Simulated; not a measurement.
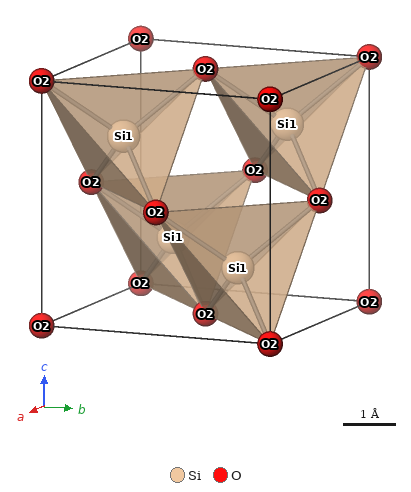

The input geometry of the first run (polyhedral view of the cell 4 times as large as that of the calculation, set on its symmetry axes, seen slightly off an axis; polyhedra are completed across the faces of the cell; atoms are numbered from 1 in the order of the input). An atom can appear more than once, as a periodic image.

**Two runs on SiO**

System: SiO (F-43m, 2 atoms in the cell).
Method of the first run: Kohn-Sham DFT of a periodic cell, HSE06 form with a typed share of exact exchange, built-in PAW, no spin polarisation.

The structure was built on a prototype by a generator; it need not be a known phase. Text and figures count atoms from 1; the logs count them from 0 in places.

## Input, the first run
```yaml
crystal:
  lattice:
    - [0.0, 2.43364, 2.43364]
    - [2.43364, 0.0, 2.43364]
    - [2.43364, 2.43364, 0.0]
  atoms:
    - { symbol: Si, position: [0.75, 0.75, 0.75] }
    - { symbol: O, position: [0.0, 0.0, 0.0] }
hamiltonian:
  xc:
    exchange: pbe
    correlation: pbe
    exx: { coeff: 0.35, omega: 0.2078699 }
  pseudopotentials: { kind: paw }
kpoints:
  mp_grid: { grid: [5, 5, 5] }
scf:
  occupations: { method: fermi_dirac, width: 0.05 }
output:
  forces: true
  stress: true
  eigenvalues: true
  write_density: true
  write_potential: true
  elf: true
  volumetric_format: npy
```

Launched with:
```bash
dft run input.yaml --threads 2 --pin off --max-ram 5632MiB --backend cpu --events-out ev --progress --plain --runs-dir out
```

Hardware: 2 threads of Arm Neoverse V2, 24 GiB of memory available, shared host.

## Output, shortened to warnings, some set-up lines, iterations and results (the first run)
```
Warning: output.stress: scf.convergence.dr2_threshold = 1e-7 eV (the SCF's general default) is looser than the 2e-10 eV advised for a printed stress (1e-10 eV for each atom of the cell: 2). What an SCF threshold leaves in a stress goes as its square root, and in the free energy as the threshold itself, and one threshold admits the most on a small cell: of the crystals measured, under no hybrid …
Warning: output.stress: scf.exx.energy_threshold = 1e-6 eV is looser than the 2e-8 eV advised for a stress under a hybrid functional (1e-8 eV for each atom of the cell: 2). Every SCF of the exchange loop can meet its threshold on dr2 while the loop round them stops early: no threshold on dr2 bounds what that leaves in the stress. Set scf.exx.energy_threshold to 2e-8 eV or tighter. The threshold …
Basis set: ecut = 420 eV, 537 PW (Γ), exchange–correlation on 48×48×48 points (8 copies of the dense FFT grid, shifted against one another)
Symmetry: 24 space group operations
k-points: 10 of 125 (time reversal used)
Initial density: superposition of atomic densities (neutral atoms: chi_scale 0, normalization atom), corrected by the library's trained network
[...]
SCF iter   1: F=—  HF=-1201.354779 eV  |F-HF|=—  |Δ(HF+E_count)|=         —  Δρ=9.25e-3  dr2=3.15e-2  ethr=1.77e-3  ⟨swp⟩=8.6  Hψ=449  notcnv=0
SCF iter   2: F=—  HF=-1201.350324 eV  |F-HF|=—  |Δ(HF+E_count)|=   4.46e-3  Δρ=3.85e-3  dr2=5.58e-3  ethr=3.15e-4  ⟨swp⟩=2.3  Hψ=175  notcnv=0  defer=1
SCF iter   3: F=—  HF=-1201.349732 eV  |F-HF|=—  |Δ(HF+E_count)|=   5.92e-4  Δρ=3.37e-4  dr2=3.38e-5  ethr=4.32e-7  ⟨swp⟩=3.8  Hψ=372  notcnv=0
SCF iter   4: F=—  HF=-1201.349745 eV  |F-HF|=—  |Δ(HF+E_count)|=   1.29e-5  Δρ=5.20e-5  dr2=7.81e-7  ethr=3.38e-7  ⟨swp⟩=2.6  Hψ=150  notcnv=0
SCF iter   5: F=—  HF=-1201.349746 eV  |F-HF|=—  |Δ(HF+E_count)|=   1.05e-6  Δρ=8.94e-6  dr2=1.25e-8  ethr=7.81e-9  ⟨swp⟩=3.5  Hψ=195  notcnv=0
[... 10 lines ...]
SCF iter   2: F=—  HF=-1200.863022 eV  |F-HF|=—  |Δ(HF+E_count)|=   2.41e-7  Δρ=4.03e-5  dr2=2.84e-7  ethr=1.02e-8  ⟨swp⟩=3.1  Hψ=193  notcnv=0
SCF iter   3: F=—  HF=-1200.863022 eV  |F-HF|=—  |Δ(HF+E_count)|=   3.18e-8  Δρ=1.96e-5  dr2=4.85e-8  ethr=2.42e-9  ⟨swp⟩=2.1  Hψ=144  notcnv=0
SCF iter   4: F=—  HF=-1200.863023 eV  |F-HF|=—  |Δ(HF+E_count)|=   1.83e-8  Δρ=1.66e-5  dr2=7.33e-8  ethr=4.71e-10  ⟨swp⟩=3.4  Hψ=198  notcnv=0  defer=1
SCF iter   5: F=-1200.863022 eV  HF=-1200.863022 eV  |F-HF|=8.39e-9  |Δ(HF+E_count)|=   2.06e-8  Δρ=6.69e-6  dr2=9.56e-9  ethr=4.71e-10  ⟨swp⟩=2.0  Hψ=143  notcnv=0
SCF 3 converged in 5 iterations: F = -1200.863022 eV  dr2 = 9.56e-9
  Residual-converged pass: ⟨swp⟩=3.2  Hψ=189  notcnv=0  max |occ|·‖R‖ = 2.1e-6 eV (tolerance 2.4e-6 eV)  dr2=8.67e-9  dr2_onsite=5.87e-10  max |Δocc| = 2.7e-12
hybrid outer 2: dexx = +3.822e-7 eV, tail = 2.83e-8 eV, Δε = 2.07e-3 eV (about 9.78e-5 eV left of the loop's levels)
hybrid SCF converged: 2 outer / 11 inner (+6 warm-up), last move |dexx| = 3.82e-7 eV, tail = 2.83e-8 eV
Stability not checked: this state was not tested for a lower state beside it, because the functional holds exact exchange (a hybrid, or Hartree-Fock), whose exchange loop this test does not read (fock_operator; see scf.lower_state_search)
Free energy (F): -1200.863022 eV
Frozen-core exchange: fock
Harris-Foulkes:  -1200.863022 eV  (|F-HF|=8.39e-9)
Internal energy: -1200.860965 eV  (E = F + TS)
E sigma→0 (E₀):  -1200.861994 eV
Entropy (-TS):   -0.002057 eV (-1.029 meV/atom)
Fermi energy:    7.273012 eV
--- Per-component energies (eV) ---
  E_band       = -31.027214
  E_kinetic    = 212.516277
  E_local      = -438.538864  (includes V_loc(G=0)·N_el)
  E_nonlocal   = 71.214330
  E_hartree    = 159.867457
  E_xc         = -93.726405
  E_vxc        = -101.179037  (∫ρ·V_xc dr)
  E_exx        = -33.298500  (= α·E_x^exact, valence–valence)
  E_paw        = -669.170805  (= ΣΔE_a)
  E_vpaw       = -28.181772  (= ΣTr[D̂ρ^β])
  E_aug_tail   = 0.002235  (compensation charges beyond the density's cutoff)
  E_ewald      = -409.607080
  E_core_change = -0.119620  (= ΣΔE_core)
  E_smearing   = -0.002057  (= −TS)
  E_closure    = 0.000010  (closes the sum)
  Σ components = -1200.863022   (vs F -1200.863022, Δ=0.00e0)
--- Forces (eV/Å), atoms counted from 1 ---
  atom   1  Si    -0.00000000     0.00000000     0.00000000
  atom   2  O      0.00000000    -0.00000000     0.00000000
  max |Σ_I F_I| component: 6.29e-16 eV/Å
--- Stress (GPa, compression-positive) ---
       -1.645494       0.000000      -0.000000
       -0.000000      -1.645494       0.000000
       -0.000000       0.000000      -1.645494
  P = ⅓ Tr σ = -1.6455 GPa (-16.455 kbar)
```

The second run used a changed input.

## The two runs side by side

| quantity | the first run | the second run |
| --- | --- | --- |
| outcome | converged | converged |
| free energy per atom (eV) | −600.4315 | −600.3597 |
| energy per atom, smearing taken to zero (eV) | −600.4310 | −600.3596 |
| gap on the mesh (eV) | 0.38 | 0.54 |
| pressure (GPa) | −1.65 | −1.63 |
| largest force (eV/Å) | 0.000 | 0.000 |
| SCF iterations | 17 | 21 |
| irreducible k-points | 10 | 10 |
| plane waves at Γ | 537 | 537 |
| wall time (shared host) | 5.3 s | 6 s |

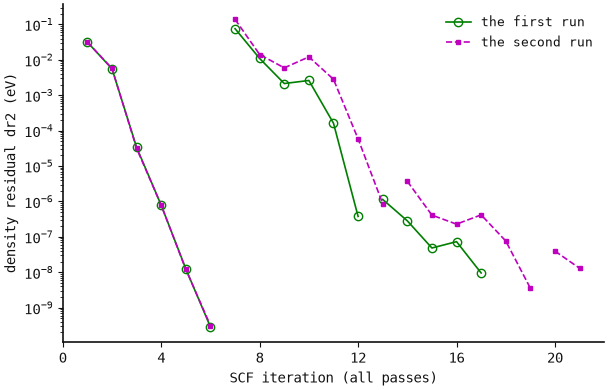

Convergence of the two runs: density residual dr2 against the SCF iteration. A break in a curve parts two SCF passes. The first run takes 17 iterations in all, and the second run takes 21.

What was changed in the input?

The change (lines with − go, lines with + come):
```diff
-    exx: { coeff: 0.35, omega: 0.2078699 }
+    exx: { coeff: 0.5, omega: 0.2078699 }
```

The total energies belong to different methods, so their difference says nothing on which is more stable or more accurate. The gap on the mesh goes from 0.38 to 0.54 eV. The SCF takes 21 iterations against 17.

## Output, shortened to warnings, some set-up lines, iterations and results (the second run)
```
Warning: output.stress: scf.convergence.dr2_threshold = 1e-7 eV (the SCF's general default) is looser than the 2e-10 eV advised for a printed stress (1e-10 eV for each atom of the cell: 2). What an SCF threshold leaves in a stress goes as its square root, and in the free energy as the threshold itself, and one threshold admits the most on a small cell: of the crystals measured, under no hybrid …
Warning: output.stress: scf.exx.energy_threshold = 1e-6 eV is looser than the 2e-8 eV advised for a stress under a hybrid functional (1e-8 eV for each atom of the cell: 2). Every SCF of the exchange loop can meet its threshold on dr2 while the loop round them stops early: no threshold on dr2 bounds what that leaves in the stress. Set scf.exx.energy_threshold to 2e-8 eV or tighter. The threshold …
Basis set: ecut = 420 eV, 537 PW (Γ), exchange–correlation on 48×48×48 points (8 copies of the dense FFT grid, shifted against one another)
Symmetry: 24 space group operations
k-points: 10 of 125 (time reversal used)
Initial density: superposition of atomic densities (neutral atoms: chi_scale 0, normalization atom), corrected by the library's trained network
[...]
SCF iter   1: F=—  HF=-1201.355792 eV  |F-HF|=—  |Δ(HF+E_count)|=         —  Δρ=9.27e-3  dr2=3.16e-2  ethr=1.77e-3  ⟨swp⟩=8.6  Hψ=448  notcnv=0
SCF iter   2: F=—  HF=-1201.351301 eV  |F-HF|=—  |Δ(HF+E_count)|=   4.49e-3  Δρ=3.90e-3  dr2=5.72e-3  ethr=3.16e-4  ⟨swp⟩=2.3  Hψ=175  notcnv=0  defer=1
SCF iter   3: F=—  HF=-1201.350666 eV  |F-HF|=—  |Δ(HF+E_count)|=   6.35e-4  Δρ=3.27e-4  dr2=3.15e-5  ethr=4.12e-7  ⟨swp⟩=3.8  Hψ=376  notcnv=0
SCF iter   4: F=—  HF=-1201.350678 eV  |F-HF|=—  |Δ(HF+E_count)|=   1.26e-5  Δρ=5.24e-5  dr2=7.85e-7  ethr=3.15e-7  ⟨swp⟩=2.5  Hψ=149  notcnv=0
SCF iter   5: F=—  HF=-1201.350679 eV  |F-HF|=—  |Δ(HF+E_count)|=   1.10e-6  Δρ=8.85e-6  dr2=1.20e-8  ethr=7.85e-9  ⟨swp⟩=3.7  Hψ=199  notcnv=0
[... 15 lines ...]
SCF iter   6: F=-1200.719480 eV  HF=-1200.719480 eV  |F-HF|=3.27e-9  |Δ(HF+E_count)|=   2.13e-8  Δρ=5.24e-6  dr2=3.56e-9  ethr=6.85e-10  ⟨swp⟩=3.2  Hψ=186  notcnv=0
SCF 3 converged in 6 iterations: F = -1200.719480 eV  dr2 = 3.56e-9
SCF iter   1: F=—  HF=-1200.719479 eV  |F-HF|=—  |Δ(HF+E_count)|=         —  Δρ=1.72e-5  dr2=3.97e-8  ethr=4.05e-9  ⟨swp⟩=4.5  Hψ=248  notcnv=0
SCF iter   2: F=-1200.719479 eV  HF=-1200.719479 eV  |F-HF|=6.87e-9  |Δ(HF+E_count)|=   6.56e-9  Δρ=4.87e-6  dr2=1.30e-8  ethr=3.85e-10  ⟨swp⟩=3.0  Hψ=167  notcnv=0
SCF 4 converged in 2 iterations: F = -1200.719479 eV  dr2 = 1.30e-8
  Residual-converged pass: ⟨swp⟩=3.0  Hψ=181  notcnv=0  max |occ|·‖R‖ = 2.2e-6 eV (tolerance 2.4e-6 eV)  dr2=1.31e-8  dr2_onsite=2.84e-10  max |Δocc| = 5.6e-12
hybrid outer 3: dexx = +8.767e-9 eV, tail = 2.66e-8 eV, Δε = 2.00e-4 eV (about 1.36e-4 eV left of the loop's levels), ΔF = 2.96e-16 eV/Å (tail 1.04e-3)
hybrid SCF converged: 3 outer / 15 inner (+6 warm-up), last move |dexx| = 8.77e-9 eV, tail = 2.66e-8 eV
Stability not checked: this state was not tested for a lower state beside it, because the functional holds exact exchange (a hybrid, or Hartree-Fock), whose exchange loop this test does not read (fock_operator; see scf.lower_state_search)
Free energy (F): -1200.719479 eV
Frozen-core exchange: fock
Harris-Foulkes:  -1200.719479 eV  (|F-HF|=6.87e-9)
Internal energy: -1200.718921 eV  (E = F + TS)
E sigma→0 (E₀):  -1200.719200 eV
Entropy (-TS):   -0.000559 eV (-0.279 meV/atom)
Fermi energy:    7.215637 eV
--- Per-component energies (eV) ---
  E_band       = -38.858213
  E_kinetic    = 213.231449
  E_local      = -439.383970  (includes V_loc(G=0)·N_el)
  E_nonlocal   = 70.437787
  E_hartree    = 161.002636
  E_xc         = -78.888115
  E_vxc        = -84.573208  (∫ρ·V_xc dr)
  E_exx        = -47.774731  (= α·E_x^exact, valence–valence)
  E_paw        = -669.569192  (= ΣΔE_a)
  E_vpaw       = -25.026727  (= ΣTr[D̂ρ^β])
  E_aug_tail   = 0.002227  (compensation charges beyond the density's cutoff)
  E_ewald      = -409.607080
  E_core_change = -0.169934  (= ΣΔE_core)
  E_smearing   = -0.000559  (= −TS)
  E_closure    = 0.000002  (closes the sum)
  Σ components = -1200.719479   (vs F -1200.719479, Δ=0.00e0)
--- Forces (eV/Å), atoms counted from 1 ---
  atom   1  Si    -0.00000000     0.00000000     0.00000000
  atom   2  O      0.00000000    -0.00000000    -0.00000000
  max |Σ_I F_I| component: 8.51e-16 eV/Å
--- Stress (GPa, compression-positive) ---
       -1.633763      -0.000000      -0.000000
        0.000000      -1.633763       0.000000
       -0.000000       0.000000      -1.633763
  P = ⅓ Tr σ = -1.6338 GPa (-16.338 kbar)
```

For both runs: Warnings: the exchange loop's threshold is looser than advised for the stress; the SCF threshold is looser than advised for the printed stress.
